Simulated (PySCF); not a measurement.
# Run report: C$_{4}$H$_{3}$ClOSi, geometry relaxation

- system: C$_{4}$H$_{3}$ClOSi
- method: PBE0-D3(BJ)/def2-SVP geometry optimisation, gas phase (PySCF 2.14.0)

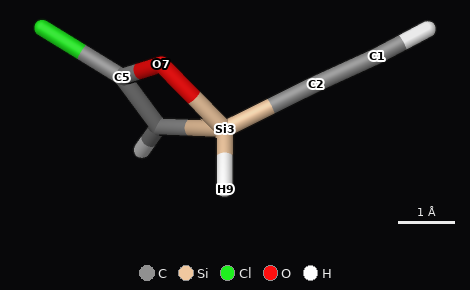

**Figure 1.** The input geometry (stick view, seen at a tilt; atoms are numbered from 1 in the order of the input). Bond lengths as drawn: C–C 1.22 to 1.34 Å, C–Cl 1.70 Å, C–H 1.06 to 1.07 Å, C–O 1.38 Å, C–Si 1.84 to 1.85 Å, H–Si 1.46 Å and O–Si 1.71 Å.

The input
```
{"job": {"xc": "PBE0", "basis": "def2-SVP", "d3": "d3bj", "grid": 1, "shake": 0.01, "kind": "geom"}, "charge": 0, "multiplicity": 1}
C      2.898130     0.259120     0.025370
C      1.765460    -0.078600     0.322110
Si     0.064360    -0.649520     0.779600
C     -1.254190    -0.453590    -0.492000
C     -1.709650     0.541240     0.275530
Cl    -3.022550     1.615420     0.186500
O     -0.853640     0.676770     1.348990
H      3.859370     0.611870    -0.249490
H      0.010730    -1.700940     1.795310
H     -1.707590    -0.842710    -1.384190
```

The first line tells a small driver script what to run in PySCF; the rest is the geometry in Å.

Launch command:
```bash
OMP_NUM_THREADS=1 python <driver script> task.json out
```

What the program printed
```
step   0  E = -978.12878558  max force = 0.024276
step   1  E = -978.13383607  max force = 0.005892
step   2  E = -978.13425430  max force = 0.003213
step   3  E = -978.13434804  max force = 0.001516
step   4  E = -978.13437413  max force = 0.000727
step   5  E = -978.13439347  max force = 0.000720
step   6  E = -978.13440599  max force = 0.000816
step   7  E = -978.13441175  max force = 0.000468
step   8  E = -978.13441491  max force = 0.000319
optimisation converged
```

Trajectory as extended XYZ (Å, eV, eV/Å), 9 frames, from step=0 to step=8
```
10
Properties=species:S:1:pos:R:3:forces:R:3 step=0 energy=-26616.23996
C     2.8981    0.2591    0.0254   -0.8701  -0.1334   0.1796
C     1.7655   -0.0786    0.3221   -0.3409  -0.4912   0.2285
Si    0.0644   -0.6495    0.7796    0.4011   0.6531  -0.7642
C    -1.2542   -0.4536   -0.4920   -0.2620  -0.8873  -0.8466
C    -1.7096    0.5412    0.2755    1.1951   0.1787   1.1965
Cl   -3.0225    1.6154    0.1865    0.0091  -0.0849  -0.0489
O    -0.8536    0.6768    1.3490   -0.9193   1.2483   0.6011
H     3.8594    0.6119   -0.2495    0.6433   0.1554  -0.1570
H     0.0107   -1.7009    1.7953    0.2196  -0.4076   0.0869
H    -1.7076   -0.8427   -1.3842   -0.0759  -0.2309  -0.4757
10
Properties=species:S:1:pos:R:3:forces:R:3 step=1 energy=-26616.37739
C     2.9048    0.4049   -0.0447    0.1745   0.0048  -0.0213
C     1.7944    0.0214    0.2674   -0.2860   0.0870  -0.0889
Si    0.1210   -0.5461    0.7073    0.0776  -0.0368   0.2488
C    -1.2922   -0.5245   -0.4554    0.0937   0.0791   0.1633
C    -1.7470    0.4453    0.3758   -0.1732   0.1004  -0.2761
Cl   -3.2166    1.3183    0.3319   -0.0456   0.0210   0.0333
O    -0.8899    0.7514    1.3708    0.2371  -0.3030  -0.0681
H     3.8926    0.7384   -0.3149   -0.0291  -0.0034   0.0077
H     0.2591   -1.6530    1.6885   -0.0714   0.0435  -0.0119
H    -1.7700   -0.9709   -1.3214    0.0224   0.0074   0.0132
10
Properties=species:S:1:pos:R:3:forces:R:3 step=2 energy=-26616.38877
C     2.8790    0.4102   -0.0613   -0.0005  -0.0475   0.0267
C     1.7741    0.0201    0.2674   -0.0082   0.0774  -0.0302
Si    0.1197   -0.5665    0.7378    0.0031   0.0562   0.1220
C    -1.2657   -0.5197   -0.4503   -0.1432  -0.0180  -0.0237
C    -1.7364    0.4497    0.3710   -0.0231   0.0260  -0.1652
Cl   -3.1938    1.3449    0.3132    0.0368  -0.0230   0.0035
O    -0.8924    0.7269    1.3879    0.1361  -0.1025   0.0983
H     3.8596    0.7508   -0.3456   -0.0032   0.0102  -0.0094
H     0.2361   -1.6751    1.7162   -0.0046   0.0233  -0.0027
H    -1.7240   -0.9561   -1.3310    0.0066  -0.0020  -0.0193
10
Properties=species:S:1:pos:R:3:forces:R:3 step=3 energy=-26616.39132
C     2.8689    0.4130   -0.0637   -0.0112  -0.0376   0.0197
C     1.7657    0.0220    0.2698    0.0290   0.0367  -0.0004
Si    0.1184   -0.5760    0.7495   -0.0432   0.0519   0.0067
C    -1.2623   -0.5212   -0.4514   -0.0491  -0.0218   0.0441
C    -1.7273    0.4526    0.3670   -0.0216  -0.0237  -0.0780
Cl   -3.1752    1.3600    0.3004    0.0243   0.0099   0.0053
O    -0.8901    0.7126    1.3985    0.0371  -0.0338   0.0221
H     3.8457    0.7579   -0.3553   -0.0003   0.0090  -0.0077
H     0.2280   -1.6830    1.7279    0.0245  -0.0064   0.0011
H    -1.7158   -0.9526   -1.3375    0.0106   0.0158  -0.0131
10
Properties=species:S:1:pos:R:3:forces:R:3 step=4 energy=-26616.39203
C     2.8677    0.4128   -0.0600    0.0065  -0.0183   0.0042
C     1.7637    0.0242    0.2727    0.0006   0.0115   0.0029
Si    0.1168   -0.5784    0.7508   -0.0302   0.0293  -0.0023
C    -1.2644   -0.5239   -0.4515   -0.0178  -0.0374   0.0156
C    -1.7264    0.4533    0.3631   -0.0082  -0.0187   0.0049
Cl   -3.1673    1.3704    0.2950    0.0147   0.0117  -0.0047
O    -0.8909    0.7066    1.3998   -0.0005   0.0108   0.0002
H     3.8435    0.7589   -0.3541   -0.0018   0.0037  -0.0009
H     0.2294   -1.6855    1.7289    0.0240  -0.0110  -0.0044
H    -1.7159   -0.9531   -1.3396    0.0126   0.0184  -0.0155
10
Properties=species:S:1:pos:R:3:forces:R:3 step=5 energy=-26616.39256
C     2.8658    0.4109   -0.0553    0.0105  -0.0017  -0.0065
C     1.7602    0.0269    0.2772   -0.0113  -0.0031   0.0047
Si    0.1140   -0.5796    0.7542   -0.0053  -0.0035  -0.0163
C    -1.2655   -0.5262   -0.4518    0.0028  -0.0296   0.0236
C    -1.7267    0.4531    0.3602    0.0046  -0.0073   0.0370
Cl   -3.1591    1.3818    0.2862   -0.0018   0.0116  -0.0117
O    -0.8946    0.7018    1.4024   -0.0245   0.0211  -0.0153
H     3.8409    0.7569   -0.3520   -0.0003  -0.0013   0.0044
H     0.2330   -1.6895    1.7290    0.0140  -0.0044  -0.0072
H    -1.7118   -0.9508   -1.3448    0.0114   0.0181  -0.0128
10
Properties=species:S:1:pos:R:3:forces:R:3 step=6 energy=-26616.39290
C     2.8641    0.4082   -0.0499    0.0049   0.0080  -0.0095
C     1.7566    0.0294    0.2820   -0.0114  -0.0070   0.0033
Si    0.1109   -0.5803    0.7577    0.0181  -0.0218  -0.0236
C    -1.2658   -0.5277   -0.4516    0.0026  -0.0230   0.0171
C    -1.7282    0.4528    0.3581    0.0149   0.0096   0.0420
Cl   -3.1527    1.3921    0.2745   -0.0089   0.0051  -0.0123
O    -0.9004    0.6982    1.4052   -0.0309   0.0183  -0.0118
H     3.8396    0.7524   -0.3475    0.0016  -0.0042   0.0066
H     0.2376   -1.6937    1.7276    0.0006   0.0016  -0.0019
H    -1.7055   -0.9462   -1.3507    0.0086   0.0134  -0.0098
10
Properties=species:S:1:pos:R:3:forces:R:3 step=7 energy=-26616.39306
C     2.8629    0.4064   -0.0459   -0.0018   0.0084  -0.0058
C     1.7540    0.0306    0.2854   -0.0042  -0.0046   0.0020
Si    0.1087   -0.5810    0.7600    0.0238  -0.0215  -0.0226
C    -1.2652   -0.5282   -0.4516   -0.0042  -0.0147   0.0127
C    -1.7291    0.4527    0.3569    0.0142   0.0153   0.0241
Cl   -3.1492    1.3982    0.2643   -0.0067  -0.0002  -0.0068
O    -0.9053    0.6961    1.4073   -0.0227   0.0076  -0.0047
H     3.8395    0.7483   -0.3423    0.0023  -0.0036   0.0051
H     0.2396   -1.6967    1.7269   -0.0068   0.0049   0.0033
H    -1.6996   -0.9412   -1.3557    0.0060   0.0083  -0.0072
10
Properties=species:S:1:pos:R:3:forces:R:3 step=8 energy=-26616.39314
C     2.8620    0.4055   -0.0421   -0.0027   0.0057  -0.0010
C     1.7524    0.0307    0.2880    0.0020  -0.0022   0.0010
Si    0.1073   -0.5824    0.7610    0.0164  -0.0110  -0.0146
C    -1.2645   -0.5284   -0.4521   -0.0097  -0.0078   0.0053
C    -1.7293    0.4530    0.3556    0.0081   0.0110   0.0031
Cl   -3.1468    1.4021    0.2555   -0.0020  -0.0026  -0.0006
O    -0.9090    0.6945    1.4084   -0.0088  -0.0002   0.0025
H     3.8400    0.7456   -0.3359    0.0005  -0.0018   0.0026
H     0.2389   -1.6985    1.7271   -0.0081   0.0045   0.0058
H    -1.6949   -0.9369   -1.3602    0.0044   0.0044  -0.0042
```

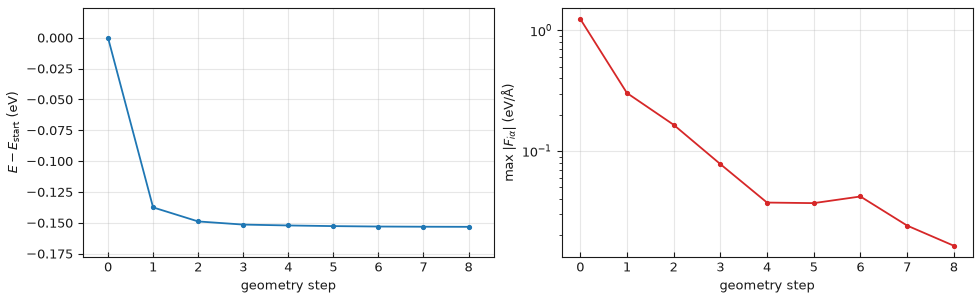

**Figure 2.** Progress of the relaxation, step by step (steps are counted from 0).

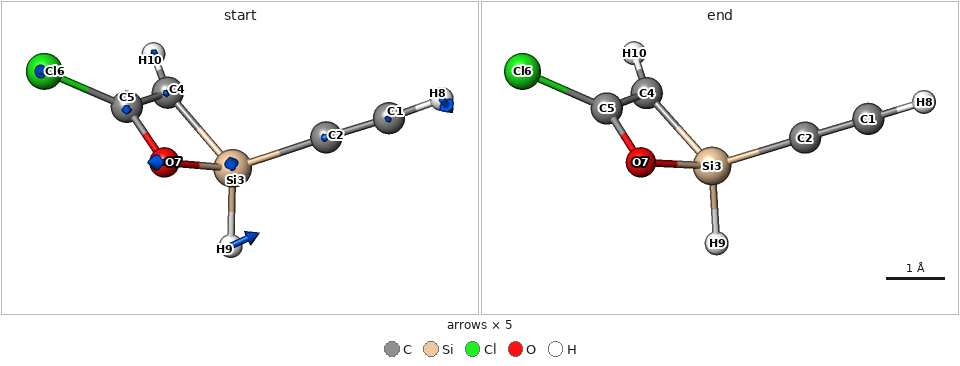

**Figure 3.** Before (left) and after (right) the relaxation, at one scale (ball-and-stick view, seen at a tilt). The blue arrows give the displacements, magnified 5 times. Over 8 geometry steps the energy falls by 0.153 eV. Largest force component: 1.2 eV/Å at the start, 0.016 eV/Å at the end. H9 moves most after the best rigid fit: 0.11 Å. Largest moves by element: H 0.11 Å, O 0.09 Å, Si 0.06 Å, Cl 0.06 Å, C 0.03 Å. Among the contacts that change: Si3–O7 1.711 → 1.756 Å, C2–Si3 1.852 → 1.818 Å, C5–O7 1.380 → 1.356 Å, Si3–H9 1.463 → 1.482 Å. Among the angles that change: C2–Si3–H9 115.3° → 110.1°, C4–C5–O7 108.0° → 112.6°, C4–C5–Cl6 134.7° → 130.7°. (Atoms are counted from 1 in the order of the input.)

Key numbers

```csv
quantity,value
outcome,converged
total energy,−978.134415 hartree
dipole moment,2.38 D
point group,C1
hardware,"1 CPU thread, shared host"
wall time,55 s
peak memory,0.52 GiB
```

Hardware used: one thread of Arm Neoverse V1. The machine was shared with other jobs.
